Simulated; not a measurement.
# B3Ru2: a trial structure relaxed

Where does this trial cell of B3Ru2 go when cell and atoms are let free?

Method: DFT PBE, scalar-relativistic, plane waves, PAW.

**1. The structure to begin with**

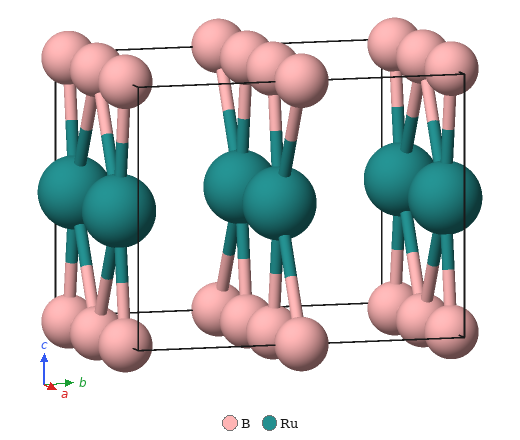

Start, viewed slightly off an axis; boron pink, ruthenium teal. Atoms on the faces are drawn again on the opposite ones. The cell drawn here is the conventional one.

Coordinates:

```
B Ru
1.0
     2.25446   -2.74836    0.00000
     2.25446    2.74836    0.00000
     0.00000    0.00000    4.27711
B Ru
3 2
Direct
  0.50000 0.50000 0.00000
  0.15813 0.15813 0.00000
  0.84187 0.84187 0.00000
  0.23382 0.23382 0.50000
  0.76618 0.76618 0.50000
```

A structure generator made this guess: random cell by space group and Wyckoff sites (Cmmm, No. 65). Lengths come from tabulated atomic sizes and are only a guess.

**2. Probe: one point on a coarse mesh**

File input.yaml:

```yaml
crystal:
  lattice:
    - [2.25446253, -2.74835953, 0.0]
    - [2.25446253, 2.74835953, 0.0]
    - [0.0, 0.0, 4.2771064]
  atoms:
    - { symbol: B, position: [0.5, 0.5, 0.0] }
    - { symbol: B, position: [0.1581345, 0.1581345, 0.0] }
    - { symbol: B, position: [0.8418655, 0.8418655, 0.0] }
    - { symbol: Ru, position: [0.23381961, 0.23381961, 0.5] }
    - { symbol: Ru, position: [0.76618039, 0.76618039, 0.5] }
basis:
  ecutwfc: 420
kpoints:
  mp_grid: { grid: [6, 6, 4] }
hamiltonian:
  xc: pbe
scf:
  occupations: { method: gaussian, width: 0.1 }
  lower_state_search: "off"
output:
  forces: true
  stress: true
  eigenvalues: true
```

Launch:

```sh
dft run input.yaml --threads 1 --pin off --max-ram 2560MiB --backend cpu --events-out ev --progress --plain --runs-dir out
```

The program printed (excerpt; [...] marks lines left out):

```text
Warning: RAYON_NUM_THREADS=1 ignored (pool sized by the plan → 1); use --threads N
[...]
Pseudopotentials: kind: paw
Pseudopotential: B, paw, valence charge 3, recommended cutoff 420 eV (normal), B.paw
Pseudopotential: Ru, paw, valence charge 16, recommended cutoff 420 eV (normal), Ru.paw
Functional definition: PBE
[...]
Crystal: 5 atoms, lattice volume = 53.003 Å³
Basis set: ecut = 420 eV, 1041 PW (Γ), exchange–correlation on 48×48×60 points (8 copies of the dense FFT grid, shifted against one another)
Bands: 26, of which v1, the nominal top of the filled ones, is band 21 counted from 1 (20 counted from 0)
Symmetry: 8 space group operations
Space group: Cmmm (ITA 65), of the structure as read, at distance tolerance 3.8e-5 Å
[...]
SCF converged after 7 iterations
Free energy (F): -12219.935082 eV
[...]
E sigma→0 (E₀):  -12219.926146 eV
Entropy (-TS):   -0.017873 eV (-3.575 meV/atom)
Fermi energy:    15.677207 eV
[...]
--- Forces (eV/Å), atoms counted from 1 ---
  atom   1  B      0.00000000     0.00000000     0.00000000
  atom   2  B      4.46745142     0.00000000     0.00000000
  atom   3  B     -4.46745142     0.00000000     0.00000000
  atom   4  Ru     4.19235400     0.00000000     0.00000000
  atom   5  Ru    -4.19235400     0.00000000     0.00000000
[...]
--- Stress (GPa, compression-positive) ---
       85.373990       0.000000       0.000000
        0.000000       3.766902       0.000000
        0.000000       0.000000       7.870030
  P = ⅓ Tr σ = 32.3370 GPa (323.370 kbar)
--- Band table (eV; the first three rows and the last of 39) ---
[... band rows left out ...]
[...]
```

Wall time 1.9 s (1 thread of Intel Xeon 6975P-C (Granite Rapids), shared host); peak memory 0.39 GiB.

From the probe: pressure 32.3 GPa, largest force 4.47 eV/Å, gap on this mesh none (metal). A guess like this is first relaxed loosely on the coarse mesh.

**3. Rough relaxation on the coarse mesh**

Edit input.yaml of step 2 so:

```diff
@@ -24 +24,6 @@
   eigenvalues: true
+relax:
+  adjacent_minimum: "off"
+  f_tol: 0.04
+  max_steps: 70
+  cell: { stress_tol: 0.4 }
```

Launch:

```sh
dft run input.yaml --threads 1 --pin off --max-ram 2560MiB --backend cpu --events-out ev --progress --plain --runs-dir out
```

The program printed:

```text
Warning: RAYON_NUM_THREADS=1 ignored (pool sized by the plan → 1); use --threads N
Engine: dft, x86_64-unknown-linux-gnu
Pseudopotentials: kind: paw
Pseudopotential: B, paw, valence charge 3, recommended cutoff 420 eV (normal), B.paw
Pseudopotential: Ru, paw, valence charge 16, recommended cutoff 420 eV (normal), Ru.paw
Functional definition: PBE
  parameter kappa = 0.804
  parameter beta = 0.06672455060314922
  exchange = pbe_x(kappa = kappa, mu = beta*pi^2/3)
  correlation = pbe_c(beta = beta)
Crystal: 5 atoms, lattice volume = 53.003 Å³
Basis set: ecut = 420 eV, 1041 PW (Γ), exchange–correlation on 48×48×60 points (8 copies of the dense FFT grid, shifted against one another)
Bands: 26, of which v1, the nominal top of the filled ones, is band 21 counted from 1 (20 counted from 0)
Symmetry: 8 space group operations
Space group: Cmmm (ITA 65), of the structure as read, at distance tolerance 3.8e-5 Å
k-points: 39 of 144
Non-local potential: B, projectors of the file, l = 0: 2, l = 1: 2, l = 2: 1
Non-local potential: Ru, projectors of the file, l = 0: 3, l = 1: 2, l = 2: 2, l = 3: 1
PAW form: soft (Blöchl's): semilocal exchange-correlation on the pseudo side does not see the compensation charge
PAW one-centre angular grid: B, 110 points (default); XC on 64 Gauss nodes
PAW one-centre angular grid: Ru, 590 points (default); XC on 64 Gauss nodes
Initial density: superposition of atomic densities (neutral atoms: chi_scale 0, normalization atom), corrected by the library's trained network
Initial wavefunctions: pseudopotential atomic-orbital guess
Functional: x = pbe(κ = 0.804, μ = 0.2195149727645171), c = pbe(β = 0.06672455060314922)
SCF iter   1: F=—  HF=-12219.968135 eV  |F-HF|=—  |Δ(HF+E_count)|=         —  Δρ=1.79e-2  dr2=1.56e-1  ethr=1.77e-3  ⟨swp⟩=5.5  Hψ=4200  notcnv=0
preconditioner: auto → Kerker (q_TF=auto, 2.614 Å⁻¹)  [metal: Δε(μ)=0.009 eV  Ē_g=6.862 eV  σ=0.100 eV  W_gap=0.05  n_scr=16 (ndim 8)  ℏωp=25.5 eV  f_vac=0.000  D(μ)=4.06/eV (n_scr^D=48)]
SCF iter   2: F=—  HF=-12219.945029 eV  |F-HF|=—  |Δ(HF+E_count)|=   2.31e-2  Δρ=9.58e-3  dr2=4.68e-2  ethr=3.81e-4  ⟨swp⟩=1.0  Hψ=1326  notcnv=0
SCF iter   3: F=—  HF=-12219.935281 eV  |F-HF|=—  |Δ(HF+E_count)|=   9.75e-3  Δρ=9.94e-4  dr2=9.80e-4  ethr=1.14e-4  ⟨swp⟩=2.0  Hψ=1343  notcnv=0
SCF iter   4: F=—  HF=-12219.935084 eV  |F-HF|=—  |Δ(HF+E_count)|=   1.97e-4  Δρ=2.79e-4  dr2=4.03e-5  ethr=2.39e-6  ⟨swp⟩=2.1  Hψ=1635  notcnv=0
SCF iter   5: F=—  HF=-12219.935082 eV  |F-HF|=—  |Δ(HF+E_count)|=   1.71e-6  Δρ=5.70e-5  dr2=2.57e-6  ethr=9.84e-8  ⟨swp⟩=2.4  Hψ=1577  notcnv=0  defer=2
SCF iter   6: F=—  HF=-12219.935082 eV  |F-HF|=—  |Δ(HF+E_count)|=   2.37e-8  Δρ=1.54e-5  dr2=1.02e-7  ethr=6.28e-9  ⟨swp⟩=2.7  Hψ=1393  notcnv=0  defer=2
SCF iter   7: F=-12219.935082 eV  HF=-12219.935082 eV  |F-HF|=1.32e-9  |Δ(HF+E_count)|=   5.29e-9  Δρ=3.75e-6  dr2=6.23e-9  ethr=2.44e-10  ⟨swp⟩=7.5  Hψ=3887  notcnv=0
SCF 1 converged in 7 iterations: F = -12219.935082 eV  dr2 = 6.23e-9
relax step   1: F+E_penalty+E_count = -12219.93508224 eV  Δ(F+E_penalty+E_count) = +0.000e0 eV  max|allowed force component| = 4.467e0 eV/Å  Δτ_max = 0.0000 Å  P = +32.337 GPa  Ω = 53.003 Å³  (7 SCF iters, dr2 threshold 1.00e-7 eV, accepted)
Crystal: 5 atoms, lattice volume = 56.719 Å³
Basis set: ecut = 420 eV, 1121 PW (Γ), exchange–correlation on 48×48×60 points (8 copies of the dense FFT grid, shifted against one another)
Initial density: handed on by an earlier stage of this run
Initial wavefunctions: those handed on with the density
iter 1 solved again at ethr=2.55e-3 eV; its pass at ethr=3.10e-3 eV (dr2=1.05e0 eV) is discarded
SCF iter   1: F=—  HF=-12221.362208 eV  |F-HF|=—  |Δ(HF+E_count)|=         —  Δρ=2.99e-2  dr2=1.05e0  ethr=2.55e-3  ⟨swp⟩=1.0  Hψ=5163  notcnv=0
preconditioner: auto → Kerker (q_TF=auto, 2.585 Å⁻¹)  [metal: Δε(μ)=0.020 eV  Ē_g=6.369 eV  σ=0.100 eV  W_gap=0.11  n_scr=16 (ndim 8)  ℏωp=24.7 eV  f_vac=0.000  D(μ)=3.26/eV (n_scr^D=28)]
SCF iter   2: F=—  HF=-12221.229644 eV  |F-HF|=—  |Δ(HF+E_count)|=   1.33e-1  Δρ=1.64e-2  dr2=3.35e-1  ethr=2.55e-3  ⟨swp⟩=1.4  Hψ=1037  notcnv=0
SCF iter   3: F=—  HF=-12221.161805 eV  |F-HF|=—  |Δ(HF+E_count)|=   6.78e-2  Δρ=2.11e-3  dr2=4.07e-3  ethr=8.17e-4  ⟨swp⟩=2.0  Hψ=1543  notcnv=0  defer=24
SCF iter   4: F=—  HF=-12221.160920 eV  |F-HF|=—  |Δ(HF+E_count)|=   8.86e-4  Δρ=5.18e-4  dr2=1.57e-4  ethr=9.92e-6  ⟨swp⟩=2.1  Hψ=1608  notcnv=0  defer=24
SCF iter   5: F=—  HF=-12221.160899 eV  |F-HF|=—  |Δ(HF+E_count)|=   2.03e-5  Δρ=1.25e-4  dr2=8.78e-6  ethr=3.83e-7  ⟨swp⟩=2.3  Hψ=1631  notcnv=0  defer=24
SCF iter   6: F=—  HF=-12221.160899 eV  |F-HF|=—  |Δ(HF+E_count)|=   1.55e-8  Δρ=3.50e-5  dr2=6.70e-7  ethr=1.22e-9  ⟨swp⟩=8.5  Hψ=4782  notcnv=0
SCF iter   7: F=-12221.160899 eV  HF=-12221.160899 eV  |F-HF|=2.16e-9  |Δ(HF+E_count)|=   4.49e-8  Δρ=7.29e-6  dr2=2.48e-8  ethr=1.22e-9  ⟨swp⟩=4.0  Hψ=3127  notcnv=0
SCF 2 converged in 7 iterations: F = -12221.160899 eV  dr2 = 2.48e-8
relax step   2: F+E_penalty+E_count = -12221.16089948 eV  Δ(F+E_penalty+E_count) = -1.226e0 eV  max|allowed force component| = 1.399e0 eV/Å  Δτ_max = 0.0491 Å  P = +5.823 GPa  Ω = 56.719 Å³  energy of the carried Pulay correction = -3.931e-3 eV  (7 SCF iters, dr2 threshold 5.00e-7 eV, accepted)
Crystal: 5 atoms, lattice volume = 56.803 Å³
Basis set: ecut = 420 eV, 1119 PW (Γ), exchange–correlation on 48×48×60 points (8 copies of the dense FFT grid, shifted against one another)
iter 1 solved again at ethr=1.49e-4 eV; its pass at ethr=3.10e-3 eV (dr2=6.12e-2 eV) is discarded
SCF iter   1: F=—  HF=-12221.397171 eV  |F-HF|=—  |Δ(HF+E_count)|=         —  Δρ=1.09e-2  dr2=6.08e-2  ethr=1.49e-4  ⟨swp⟩=1.1  Hψ=4980  notcnv=0
preconditioner: auto → Kerker (q_TF=auto, 2.584 Å⁻¹)  [metal: Δε(μ)=0.047 eV  Ē_g=6.325 eV  σ=0.100 eV  W_gap=0.26  n_scr=16 (ndim 8)  ℏωp=24.6 eV  f_vac=0.000  D(μ)=3.94/eV (n_scr^D=40)]
SCF iter   2: F=—  HF=-12221.386867 eV  |F-HF|=—  |Δ(HF+E_count)|=   1.03e-2  Δρ=5.67e-3  dr2=1.90e-2  ethr=1.48e-4  ⟨swp⟩=1.0  Hψ=1014  notcnv=0
SCF iter   3: F=—  HF=-12221.382198 eV  |F-HF|=—  |Δ(HF+E_count)|=   4.67e-3  Δρ=6.18e-4  dr2=2.90e-4  ethr=4.64e-5  ⟨swp⟩=2.0  Hψ=1376  notcnv=0
SCF iter   4: F=—  HF=-12221.382089 eV  |F-HF|=—  |Δ(HF+E_count)|=   1.09e-4  Δρ=1.44e-4  dr2=1.19e-5  ethr=7.08e-7  ⟨swp⟩=2.1  Hψ=1444  notcnv=0
SCF iter   5: F=—  HF=-12221.382089 eV  |F-HF|=—  |Δ(HF+E_count)|=   2.03e-7  Δρ=3.66e-5  dr2=9.99e-7  ethr=2.90e-8  ⟨swp⟩=2.2  Hψ=1536  notcnv=0
SCF iter   6: F=-12221.382089 eV  HF=-12221.382089 eV  |F-HF|=8.48e-9  |Δ(HF+E_count)|=   8.29e-9  Δρ=1.20e-5  dr2=4.52e-8  ethr=1.22e-9  ⟨swp⟩=5.7  Hψ=4349  notcnv=0
SCF 3 converged in 6 iterations: F = -12221.382089 eV  dr2 = 4.52e-8
relax step   3: F+E_penalty+E_count = -12221.38208925 eV  Δ(F+E_penalty+E_count) = -2.212e-1 eV  max|allowed force component| = 9.200e-1 eV/Å  Δτ_max = 0.0266 Å  P = +1.798 GPa  Ω = 56.803 Å³  energy of the carried Pulay correction = -4.017e-3 eV  (6 SCF iters, dr2 threshold 5.00e-7 eV, accepted)
[... from here on, the SCF cycles and remarks between the steps are left out ...]
relax step   4: F+E_penalty+E_count = -12221.64772363 eV  Δ(F+E_penalty+E_count) = -2.656e-1 eV  max|allowed force component| = 5.833e-1 eV/Å  Δτ_max = 0.0668 Å  P = +0.805 GPa  Ω = 57.139 Å³  energy of the carried Pulay correction = -4.360e-3 eV  (6 SCF iters, dr2 threshold 5.00e-7 eV, accepted)
relax step   5: F+E_penalty+E_count = -12221.69394329 eV  Δ(F+E_penalty+E_count) = -4.622e-2 eV  max|allowed force component| = 1.662e0 eV/Å  Δτ_max = 0.0642 Å  P = +8.553 GPa  Ω = 56.132 Å³  energy of the carried Pulay correction = -3.328e-3 eV  (6 SCF iters, dr2 threshold 5.00e-7 eV, accepted)
relax step   6: F+E_penalty+E_count = -12221.80393372 eV  Δ(F+E_penalty+E_count) = -1.100e-1 eV  max|allowed force component| = 2.135e-1 eV/Å  Δτ_max = 0.0399 Å  P = +0.572 GPa  Ω = 56.930 Å³  energy of the carried Pulay correction = -4.147e-3 eV  (6 SCF iters, dr2 threshold 5.00e-7 eV, accepted)
relax step   7: F+E_penalty+E_count = -12221.81883314 eV  Δ(F+E_penalty+E_count) = -1.490e-2 eV  max|allowed force component| = 1.318e-1 eV/Å  Δτ_max = 0.0031 Å  P = +0.211 GPa  Ω = 57.047 Å³  energy of the carried Pulay correction = -4.266e-3 eV  (6 SCF iters, dr2 threshold 5.00e-7 eV, accepted)
relax step   8: F+E_penalty+E_count = -12221.82125822 eV  Δ(F+E_penalty+E_count) = -2.425e-3 eV  max|allowed force component| = 3.332e-2 eV/Å  Δτ_max = 0.0034 Å  P = +0.295 GPa  Ω = 56.909 Å³  energy of the carried Pulay correction = -4.126e-3 eV  (6 SCF iters, dr2 threshold 5.00e-7 eV, accepted)
relax step   9: F+E_penalty+E_count = -12221.82134583 eV  Δ(F+E_penalty+E_count) = -8.761e-5 eV  max|allowed force component| = 2.158e-2 eV/Å  Δτ_max = 0.0016 Å  P = -0.100 GPa  Ω = 57.033 Å³  energy of the carried Pulay correction = -4.252e-3 eV  (6 SCF iters, dr2 threshold 5.00e-7 eV, accepted)
relax step  10: F+E_penalty+E_count = -12221.84914998 eV  Δ(F+E_penalty+E_count) = -2.780e-2 eV  max|allowed force component| = 3.113e-2 eV/Å  Δτ_max = 0.0000 Å  P = +0.545 GPa  Ω = 57.033 Å³  stress off target by 1.70e0 GPa  SCF on the basis re-selected at this cell (its energy is not comparable with the rows above)  (6 SCF iters)
relax step  11: F+E_penalty+E_count = -12221.85012059 eV  Δ(F+E_penalty+E_count) = -9.706e-4 eV  max|allowed force component| = 3.454e-2 eV/Å  Δτ_max = 0.0035 Å  P = -0.134 GPa  Ω = 57.193 Å³  energy of the carried Pulay correction = -1.950e-4 eV  (6 SCF iters, dr2 threshold 5.00e-7 eV, accepted)
iter 1 solved again at ethr=1.63e-7 eV; its pass at ethr=3.10e-3 eV (dr2=6.67e-5 eV) is discarded
SCF iter   1: F=—  HF=-12221.850307 eV  |F-HF|=—  |Δ(HF+E_count)|=         —  Δρ=1.64e-5  dr2=1.97e-8  ethr=1.63e-7  ⟨swp⟩=3.2  Hψ=6500  notcnv=0
eigensolver tolerance schedule: the retry pair's looser diagonalisation over-reported the residual by 3389.64 of it (diagonalisation noise at 0.22 of the residual, at the tolerance the schedule requests for it); recorded, not acted on — ethr = c·dr2/N_el stays at c = 1.0e-1
preconditioner: auto → Kerker (q_TF=auto, 2.581 Å⁻¹)  [metal: Δε(μ)=0.003 eV  Ē_g=6.410 eV  σ=0.100 eV  W_gap=0.02  n_scr=18 (ndim 8)  ℏωp=24.6 eV  f_vac=0.000  D(μ)=3.82/eV (n_scr^D=32)]
SCF iter   2: F=—  HF=-12221.850306 eV  |F-HF|=—  |Δ(HF+E_count)|=   7.82e-7  Δρ=8.44e-6  dr2=5.51e-9  ethr=4.80e-11  ⟨swp⟩=3.0  Hψ=2281  notcnv=0
iter 3 did not close the SCF: its close was put off for the readings that it lacked (scf_convergence_deferred on its scf_iter line)
SCF iter   3: F=-12221.850306 eV  HF=-12221.850306 eV  |F-HF|=9.82e-11  |Δ(HF+E_count)|=   1.86e-8  Δρ=1.11e-6  dr2=3.96e-10  ethr=1.34e-11  ⟨swp⟩=2.1  Hψ=1577  notcnv=0
iter 4 did not close the SCF: its close was put off for the readings that it lacked (scf_convergence_deferred on its scf_iter line)
SCF iter   4: F=-12221.850306 eV  HF=-12221.850306 eV  |F-HF|=2.00e-11  |Δ(HF+E_count)|=  6.18e-11  Δρ=4.45e-7  dr2=7.93e-11  ethr=1.00e-12  ⟨swp⟩=1.1  Hψ=1017  notcnv=0
iter 5 did not close the SCF: its close was put off for the readings that it lacked (scf_convergence_deferred on its scf_iter line)
SCF iter   5: F=-12221.850306 eV  HF=-12221.850306 eV  |F-HF|=9.09e-12  |Δ(HF+E_count)|=  3.64e-12  Δρ=9.77e-8  dr2=5.49e-12  ethr=1.00e-12  ⟨swp⟩=1.0  Hψ=1014  notcnv=0
iter 6 did not close the SCF: its close was put off for the readings that it lacked (scf_convergence_deferred on its scf_iter line)
SCF iter   6: F=-12221.850306 eV  HF=-12221.850306 eV  |F-HF|=5.46e-12  |Δ(HF+E_count)|=  7.28e-12  Δρ=2.04e-8  dr2=2.10e-13  ethr=1.00e-12  ⟨swp⟩=1.0  Hψ=1014  notcnv=0
SCF iter   7: F=-12221.850306 eV  HF=-12221.850306 eV  |F-HF|=1.82e-12  |Δ(HF+E_count)|=    0.00e0  Δρ=5.87e-9  dr2=9.99e-15  ethr=1.00e-12  ⟨swp⟩=2.1  Hψ=2610  notcnv=0
SCF 12 converged in 7 iterations: F = -12221.850306 eV  dr2 = 9.99e-15
relax step  12: F+E_penalty+E_count = -12221.85030586 eV  Δ(F+E_penalty+E_count) = -1.853e-4 eV  max|allowed force component| = 3.452e-2 eV/Å  Δτ_max = 0.0000 Å  P = -0.136 GPa  Ω = 57.193 Å³  stress off target by 2.78e-1 GPa  SCF on the basis re-selected at this cell (its energy is not comparable with the rows above)  (7 SCF iters)
basis re-selected at this cell: Δ(F+E_penalty+E_count) = -1.853e-4 eV, ΔP = -0.002 GPa vs the last step (what re-selecting the basis moved, of the pressure what is left beyond the Pulay correction that the steps carried, after the strain that the cell walked since its last selection, with what the two solves' SCF thresholds leave and, on support functions, any second-order correction that the steps lacked; it is no measure of the basis error at this ecutwfc). This SCF's stress stands 2.78e-1 GPa from its target on what of the cell is left free (relax.cell.stress_tol is 4.00e-1 GPa) and its largest allowed force component is 3.45e-2 eV/Å (relax.f_tol is 4.00e-2 eV/Å): within both
SCF converged after 7 iterations
Free energy (F): -12221.850306 eV
Harris-Foulkes:  -12221.850306 eV  (|F-HF|=1.82e-12)
Internal energy: -12221.831212 eV  (E = F + TS)
E sigma→0 (E₀):  -12221.840759 eV
Entropy (-TS):   -0.019094 eV (-3.819 meV/atom)
Fermi energy:    14.167159 eV
--- Per-component energies (eV) ---
  E_band       = -320.615827
  E_kinetic    = 1168.591345
  E_local      = -3930.468031  (includes V_loc(G=0)·N_el)
  E_nonlocal   = 726.197862
  E_hartree    = 1378.267548
  E_xc         = -473.843820
  E_vxc        = -587.980675  (∫ρ·V_xc dr)
  E_paw        = -7158.678223  (= ΣΔE_a)
  E_vpaw       = -453.491089  (= ΣTr[D̂ρ^β])
  E_aug_tail   = -0.000336  (compensation charges beyond the density's cutoff)
  E_ewald      = -3931.897558
  E_smearing   = -0.019094  (= −TS)
  E_closure    = -0.000000  (closes the sum)
  Σ components = -12221.850306   (vs F -12221.850306, Δ=0.00e0)
--- Forces (eV/Å), atoms counted from 1 ---
  atom   1  B     -0.00000000     0.00000000     0.00000000
  atom   2  B      0.00883557     0.00000000    -0.00000000
  atom   3  B     -0.00883557    -0.00000000     0.00000000
  atom   4  Ru    -0.03452298    -0.00000000     0.00000000
  atom   5  Ru     0.03452298     0.00000000    -0.00000000
  max |Σ_I F_I| component: 8.67e-18 eV/Å
--- Stress (GPa, compression-positive) ---
       -0.204697       0.000000      -0.000000
        0.000000       0.075068       0.000000
       -0.000000       0.000000      -0.278412
  P = ⅓ Tr σ = -0.1360 GPa (-1.360 kbar)
--- Band table (eV; the first three rows and the last of 39) ---
  k-point 0: bands = ["-58.4631", "-58.2841", "-29.0204", "-28.5115", "-28.4521", "-28.3422", "-28.1912", "-28.0236", "2.2553", "6.7274", "8.3731", "9.2709", "9.4354", "9.8877", "10.1570", "11.4025", "12.1262", "13.5228", "13.6468", "13.8392", "15.5593", "15.9721", "16.4304", "16.4846", "17.4138", "18.8507"]
  k-point 1: bands = ["-58.4631", "-58.2841", "-29.0205", "-28.5148", "-28.4516", "-28.3448", "-28.1908", "-28.0236", "2.8328", "7.4701", "7.5354", "9.0001", "9.4744", "9.9193", "10.1367", "11.0925", "11.6886", "12.8825", "13.2625", "14.0053", "15.0367", "15.5079", "16.2733", "16.6789", "17.5260", "18.6182"]
  k-point 2: bands = ["-58.4631", "-58.2841", "-29.0205", "-28.5180", "-28.4511", "-28.3473", "-28.1905", "-28.0237", "3.7063", "7.1001", "7.4221", "8.9087", "9.7134", "9.7687", "10.1488", "10.5383", "11.0699", "12.3922", "13.4884", "13.9562", "14.8330", "15.2329", "15.8867", "16.6649", "18.1732", "18.6944"]
  k-point 38: bands = ["-58.4255", "-58.3205", "-29.0638", "-28.5788", "-28.4754", "-28.3863", "-28.0817", "-27.9959", "5.6047", "6.2813", "7.2701", "7.6099", "8.6526", "10.1832", "10.5744", "11.4401", "12.5756", "13.4629", "13.6337", "13.6880", "13.7019", "14.0959", "15.2998", "15.3323", "17.9170", "19.7278"]
--- Relaxed structure (10 steps of the walk, 10 accepted, 2 SCFs on fresh bases) ---
  F+E_penalty+E_count = -12221.85030586 eV   max|allowed force component| = 3.452e-2 eV/Å   (the final SCF, on the basis selected at the relaxed cell)
  cell:  # Å, volume = 57.1926 Å³
    - [2.5908918079316776, -2.771441983036088, 0.0]
    - [2.5908918079316776, 2.771441983036088, 0.0]
    - [0.0, 0.0, 3.9824912955549743]
  atoms:
    - { symbol: B, position: [0.5, 0.5, 0.0] }
    - { symbol: B, position: [0.16982431656917746, 0.16982431656917746, 0.0] }
    - { symbol: B, position: [0.8301756834308226, 0.8301756834308226, 0.0] }
    - { symbol: Ru, position: [0.2718136160930506, 0.2718136160930506, 0.5000000000000001] }
    - { symbol: Ru, position: [0.7281863839069495, 0.7281863839069495, 0.5000000000000001] }
```

It took 20 s on 1 thread of Intel Xeon 6975P-C (Granite Rapids), shared host; peak memory 0.41 GiB.

Step by step:

```
step  energy from step 1 (eV/cell)  largest force component (eV/Å)  pressure (GPa)  volume (Å³)
   1                        0.0000                          4.4675           32.34        53.00
   2                       -1.2258                          1.3989            5.82        56.72
   3                       -1.4470                          0.9200            1.80        56.80
   4                       -1.7126                          0.5833            0.80        57.14
   5                       -1.7589                          1.6619            8.55        56.13
   6                       -1.8689                          0.2135            0.57        56.93
   7                       -1.8838                          0.1318            0.21        57.05
   8                       -1.8862                          0.0333            0.29        56.91
   9                       -1.8863                          0.0216           -0.10        57.03
  10                       -1.9141                          0.0311            0.55        57.03
  11                       -1.9150                          0.0345           -0.13        57.19
  12                       -1.9152                          0.0345           -0.14        57.19
```

Step 1 is the start. Steps 10, 12 each repeat the geometry before them on a plane-wave basis chosen anew, so the energy can jump there without any move.

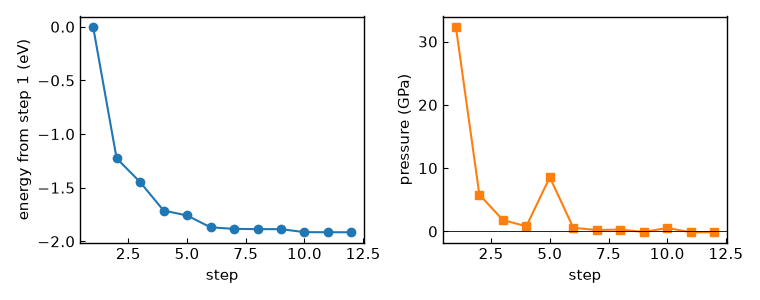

Energy and pressure along the relaxation.

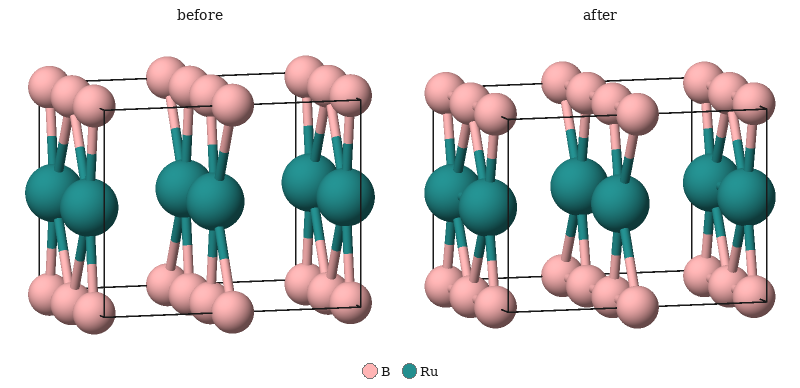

Before and after, at one scale.

Lengths and angles in the start's conventional setting:

|  | before | after | change |
| --- | --- | --- | --- |
| a (Å) | 4.509 | 5.182 | +14.9 % |
| b (Å) | 5.497 | 5.543 | +0.8 % |
| c (Å) | 4.277 | 3.982 | -6.9 % |
| volume (Å³/atom) | 10.60 | 11.44 | +7.9 % |
| shortest distance (Å) | 1.426 | 1.711 | +20.0 % |
| space group (0.01 Å) | Cmmm | Cmmm | same |

The run keeps the 8 symmetry operations of the start, so it could not have lowered the symmetry.

[end of part 1 of 2]
